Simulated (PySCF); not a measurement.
Geometry relaxation, with input and output: GaH₃F (charge −1)

System: GaH₃F, charge −1.
Method: PBE0-D3(BJ)/def2-TZVPD geometry optimisation, gas phase (PySCF 2.14.0).

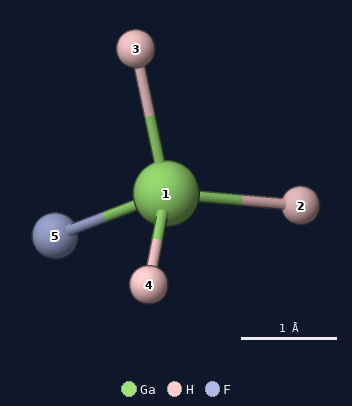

*The input geometry (ball-and-stick view, seen at a tilt; atoms are numbered from 1 in the order of the input). Sticks mark near contacts.*

The input:
```
{"job": {"xc": "PBE0", "basis": "def2-TZVPD", "d3": "d3bj", "grid": 2, "kind": "geom", "shake": 0.01}, "charge": -1, "multiplicity": 1, "parts": [{"atoms": "0-3", "charge": 0, "multiplicity": 1}, {"atoms": "4-4", "charge": -1, "multiplicity": 1}]}
Ga    -0.069834    -0.447381    -0.074833
H      0.653812     0.418105    -1.150651
H     -1.426512     0.255355     0.386388
H      0.863357    -0.816006     1.107658
F     -0.570625    -1.944424    -0.888806
```

The first line tells a small driver script what to run in PySCF; the rest is the geometry in Å.

Launched with:
```bash
OMP_NUM_THREADS=1 python <driver script> task.json out
```

What the program printed:
```
step   0  E = -2026.26390032  max force = 0.026625
step   1  E = -2026.26451218  max force = 0.018879
step   2  E = -2026.26773252  max force = 0.009632
step   3  E = -2026.26820565  max force = 0.003326
step   4  E = -2026.26824760  max force = 0.001517
step   5  E = -2026.26825764  max force = 0.000035
optimisation converged
```

Trajectory as extended XYZ (Å, eV, eV/Å), 6 frames, from step=0 to step=5:
```
5
Properties=species:S:1:pos:R:3:forces:R:3 step=0 energy=-55137.44917
Ga   -0.0698   -0.4474   -0.0748   -0.2745   0.9893   0.3535
H     0.6538    0.4181   -1.1506    0.4369   0.4727  -0.5838
H    -1.4265    0.2554    0.3864   -0.3001   0.1684   0.1890
H     0.8634   -0.8160    1.1077    0.5262  -0.2614   0.7183
F    -0.5706   -1.9444   -0.8888   -0.3885  -1.3691  -0.6770
5
Properties=species:S:1:pos:R:3:forces:R:3 step=1 energy=-55137.46582
Ga    0.1362   -0.2470    0.0924   -0.2181  -0.3613  -0.2363
H     0.9306    0.6747   -1.0499   -0.2814  -0.3645   0.3622
H    -1.2765    0.4906    0.6120    0.5196  -0.3239  -0.2088
H     1.1326   -0.6622    1.3611   -0.3470   0.0788  -0.4403
F    -0.3926   -1.8912   -0.7823    0.3269   0.9708   0.5232
5
Properties=species:S:1:pos:R:3:forces:R:3 step=2 energy=-55137.55345
Ga    0.1358   -0.2367    0.0958   -0.1246  -0.3752  -0.2169
H     0.9094    0.6478   -1.0302   -0.0608  -0.0818   0.0851
H    -1.2438    0.4641    0.5961    0.0966  -0.0580  -0.0343
H     1.1057   -0.6631    1.3301   -0.0771   0.0197  -0.0988
F    -0.3769   -1.8472   -0.7585    0.1659   0.4953   0.2648
5
Properties=species:S:1:pos:R:3:forces:R:3 step=3 energy=-55137.56632
Ga    0.1341   -0.2364    0.0949   -0.0375  -0.1710  -0.0913
H     0.9013    0.6346   -1.0237    0.0359   0.0504  -0.0385
H    -1.2345    0.4528    0.5903   -0.0648   0.0487   0.0335
H     1.0945   -0.6664    1.3160    0.0424  -0.0028   0.0575
F    -0.3652   -1.8198   -0.7442    0.0240   0.0747   0.0387
5
Properties=species:S:1:pos:R:3:forces:R:3 step=4 energy=-55137.56747
Ga    0.1332   -0.2402    0.0928   -0.0231  -0.0780  -0.0416
H     0.9029    0.6367   -1.0250    0.0140   0.0229  -0.0130
H    -1.2374    0.4547    0.5919   -0.0187   0.0188   0.0125
H     1.0961   -0.6665    1.3182    0.0171   0.0020   0.0249
F    -0.3645   -1.8200   -0.7447    0.0107   0.0343   0.0173
5
Properties=species:S:1:pos:R:3:forces:R:3 step=5 energy=-55137.56774
Ga    0.1322   -0.2439    0.0908   -0.0016  -0.0007  -0.0002
H     0.9036    0.6391   -1.0248   -0.0001   0.0013   0.0011
H    -1.2383    0.4557    0.5930    0.0018  -0.0001   0.0000
H     1.0968   -0.6657    1.3200    0.0000   0.0012   0.0007
F    -0.3641   -1.8204   -0.7457   -0.0002  -0.0017  -0.0015
```

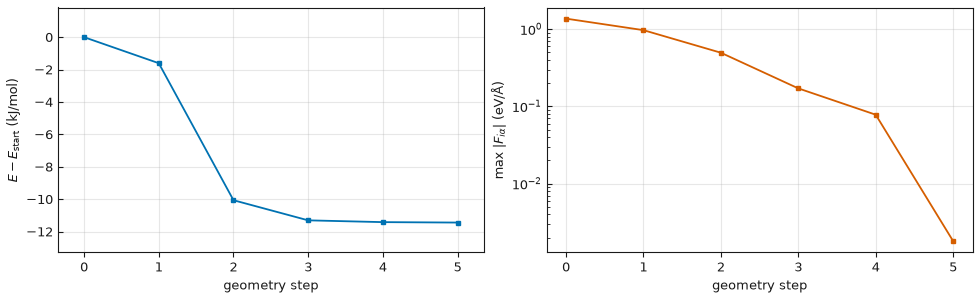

*Progress of the relaxation, step by step (steps are counted from 0).*

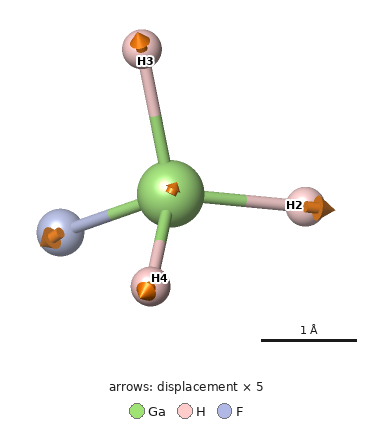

*The starting structure with the displacements as orange arrows, magnified 5 times (ball-and-stick view, seen at a tilt). The two geometries are laid on each other by the best rigid fit.*

The largest move after the best rigid fit is that of H2, 0.070 Å. Largest moves by element: H 0.070 Å, F 0.064 Å, Ga 0.028 Å. Distances before and after: Ga1–F5 1.776 → 1.852 Å, Ga1–H4 1.551 → 1.618 Å, Ga1–H2 1.559 → 1.618 Å, Ga1–H3 1.596 → 1.619 Å. Among the angles that change: H4–Ga1–F5 108.6° → 106.3°. After 5 geometry steps the energy has fallen by 11.4 kJ/mol. Largest force component: 1.4 eV/Å at the start, 0.0018 eV/Å at the end. (Atoms are counted from 1 in the order of the input.)

Key numbers:

```csv
quantity,value
outcome,converged
total energy,−2026.268258 hartree
point group,C3v
hardware,"1 CPU thread, shared host"
wall time,22 s
peak memory,0.47 GiB
```

Hardware used: one thread of Intel Xeon Platinum 8488C. The machine was shared with other jobs.
